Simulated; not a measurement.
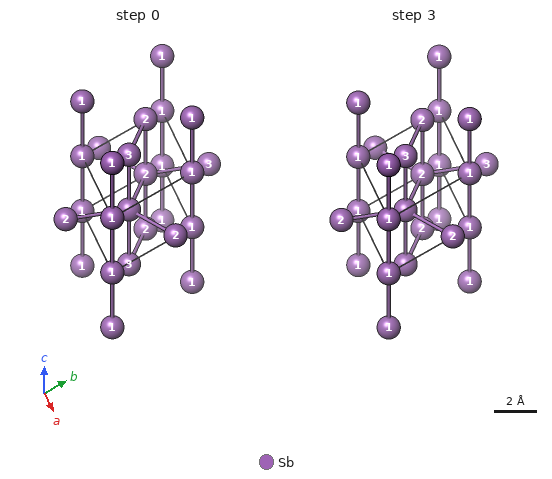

The structure of solid Sb (built on the omega_191 type) (coarse preliminary run) before (left) and after (right) a relaxation, at one scale.

The picture is a ball-and-stick view of the cell of the calculation, seen from a free direction.

Case: omega type (P6/mmm, No. 191).

Method: DFT r2SCAN, scalar-relativistic, plane waves, PAW. Settings: plane-wave cutoff 500 eV; k-point mesh 6 × 6 × 6; occupations gaussian; smearing width 0.1 eV; no spin polarisation; cell and atoms relaxed; force threshold 0.04 eV/Å; at most 70 steps.

> What changed between the two?

The energy falls by 14.2 meV per cell of the calculation in 2 accepted moves (3 points after the start). All forces vanish by symmetry, so only the cell relaxes. The pressure goes from 0.82 to −0.04 GPa. The SCF was repeated once at an unchanged geometry on a basis and grid sized afresh for the cell, which shifted the energy by 0.1 meV per cell of the calculation at most. The atoms keep their places relative to the cell (all moves are under 0.005 Å). Cell: a = b 5.440 → 5.512 Å (+1.3 %), c 3.169 → 3.133 Å (−1.1 %). Volume +1.5 %. Among the contacts that change: Sb2–Sb3 3.141 → 3.183 Å, Sb1–Sb1 3.169 → 3.133 Å. The space group stays P6/mmm (No. 191). The run took roughly 22 core-seconds on a shared host.
